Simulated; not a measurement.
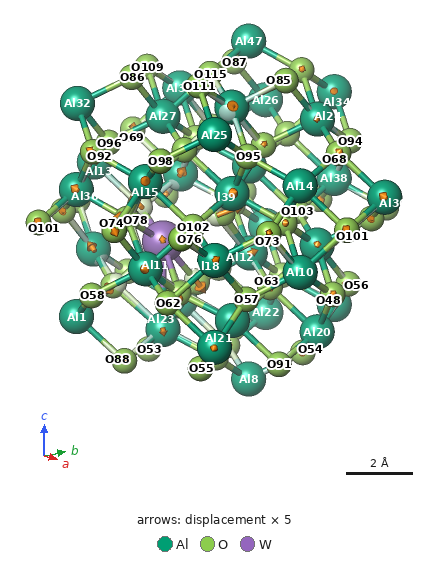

A relaxation of a defect cell of composition Al47O72W. The starting structure is drawn faded, the final one solid; orange arrows show the displacements, magnified 5 times.

A ball-and-stick model of the atoms within 5.8 Å of the atom that moves most (axes of the cell of the calculation (origin shifted)), seen slightly off an axis.

The calculation used an electronic-structure code, DFT, PBEsol, PAW, plane waves. Set-up: plane-wave cutoff 420 eV; k-point mesh 1 × 1 × 1; mesh shifted by (0.25, 0.25, 0.25); collinear spin; atoms relaxed in a fixed cell; force threshold 0.03 eV/Å; at most 80 steps.

Q: Atoms of which element are displaced furthest, and by how much?

A: Oxygen: up to 0.19 Å, against 0.10 Å for aluminium.

Q: What happened in the run?

A: The atom that moves furthest is an O atom (0.19 Å roughly along [3 3 1]). By element the largest moves are O 0.19 Å, Al 0.10 Å, W 0.05 Å. The lattice vectors keep their values. Some distances before and after: O–W 1.858 → 2.031 Å, O–W 1.919 → 2.086 Å, O–W 1.881 → 2.031 Å, Al–O 2.037 → 1.902 Å. Bond angles that change, for instance: O–Al–O 85.6° → 92.6°, Al–O–Al 92.0° → 98.2°, Al–O–Al 132.7° → 138.9°. After 4 geometry steps the energy has fallen by 3.636 eV per cell of the calculation. The largest force component goes from 5 to 0.023 eV/Å. Cost: 7.7 s on 1 × NVIDIA GB200 with 8 threads of Arm Neoverse-V2, peak memory 2 GiB.
